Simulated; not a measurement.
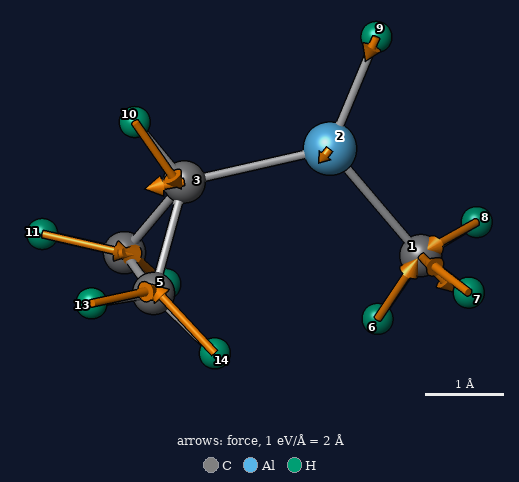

Starting geometry of C4H9Al with the computed forces as orange arrows. The picture is a ball-and-stick view, seen from a free direction.

The start comes from PBE-D4/def2-SVP.

Level of theory: RKS PBE0-D4/def2-TZVP. Set-up: force threshold 0.005 eV/Å; at most 150 steps.

Is this structure relaxed? If not, where do the atoms go?

Answer. It isn't relaxed: the largest force vector, on H atoms, is 0.62 eV/Å. The final displacements have little in common with the starting forces (cosine between the two patterns 0.19). Over 16 accepted moves (20 points after the start) the energy falls by 1.35 kcal/mol. The largest force component goes from 0.59 to 0.0031 eV/Å. The line search rejected the trial steps at points 4, 5, 7, 18 of the run, counted from 0. The forces were under the threshold at step 6 (counted from 0), but the run went on from there. The largest move after the best rigid fit is that of an H atom, 0.33 Å. Largest moves by element: H 0.33 Å, Al 0.07 Å, C 0.05 Å. Near-neighbour distances that change, for instance: Al–C 1.951 → 1.932 Å, C–H 1.102 → 1.084 Å, C–H 1.113 → 1.095 Å, Al–C 1.970 → 1.955 Å. The run took 80 s on 4 threads of Arm Neoverse V1, on a shared host.
